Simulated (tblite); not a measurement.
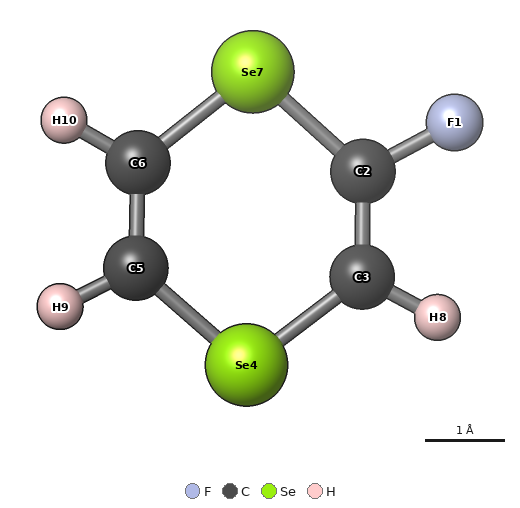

The structure as given in the input (ball-and-stick view, seen at a tilt; atoms are numbered from 1 in the order of the input). Bond lengths as drawn: C–C 1.34 Å, C–F 1.33 Å, C–H 1.08 to 1.09 Å and C–Se 1.86 to 1.88 Å.

**Frequency calculation of C$_{4}$H$_{3}$FSe$_{2}$ (charge +1)**

C$_{4}$H$_{3}$FSe$_{2}$, charge +1, multiplicity 2, SMILES FC1=C[Se+]C=C[Se]1, computed with GFN2-xTB harmonic vibrations, gas phase (tblite 0.8.0).

It belongs to a series of runs on one base structure; here: electron removed.

The program's output
```
mode    cm-1     km/mol
  1      63.2      0.55
  2     193.1      0.12
  3     198.4      1.98
  4     283.5      4.27
  5     339.6      0.07
  6     352.7      5.89
  7     421.7      0.19
  8     449.2      2.69
  9     509.9      7.99
 10     530.3      1.85
 11     689.6     13.84
 12     707.8     62.25
 13     758.0     18.45
 14     787.5     24.36
 15     868.3      0.01
 16    1096.3    143.83
 17    1164.8     17.84
 18    1182.5     18.71
 19    1232.6      3.33
 20    1471.4     11.21
 21    1546.5     51.19
 22    3017.3      8.77
 23    3021.5     25.33
 24    3029.1     12.55
```

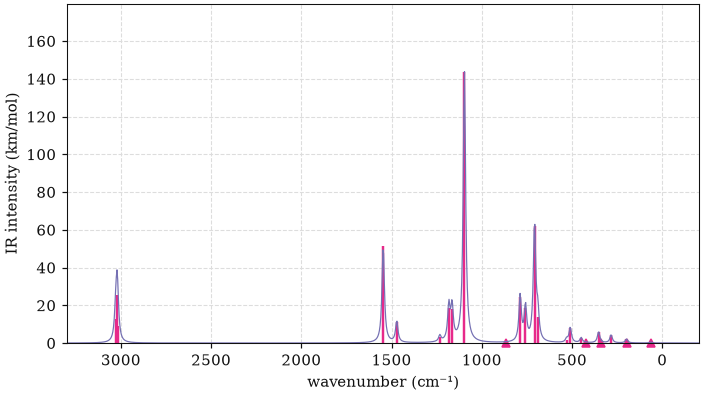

Harmonic infrared spectrum, unscaled: sticks (degenerate modes added up, dark ones marked on the axis) with a Lorentzian envelope of 16 cm⁻¹ full width, scaled to the tallest stick. 24 modes from 63 to 3029 cm⁻¹, none imaginary. The strongest line is at 1096 cm⁻¹ (144 km/mol).

This output came from the following input.

Input file
```
{"job": {"kind": "ir", "xc": "GFN2-xTB", "basis": "xTB"}, "charge": 1, "multiplicity": 2}
F      2.308060     1.679568     0.480680
C      1.281029     0.852630     0.340838
C      1.516480    -0.420953    -0.016465
Se     0.280995    -1.780580    -0.282302
C     -1.322870    -0.898344     0.080512
C     -1.541508     0.375785     0.437081
Se    -0.322424     1.769948     0.711819
H      2.548902    -0.714593    -0.176736
H     -2.176930    -1.557964    -0.027231
H     -2.562851     0.699158     0.603203
```

The first line tells a small driver script what to run in tblite; the rest is the geometry in Å.

Run as:
```bash
OMP_NUM_THREADS=1 python <driver script> task.json out
```

Key numbers

| quantity | value |
| --- | --- |
| outcome | converged |
| total energy | −561.8797 eV |
| zero-point energy | 34.1880 kcal/mol |
| hardware | 1 CPU thread, shared host |
| peak memory | 0.17 GiB |

Cost: the GFN2-xTB harmonic vibrations run behind this (10 atoms in its input) took 0.22 s of wall time on one thread of Arm Neoverse V2. The machine was shared, so the time is rough.
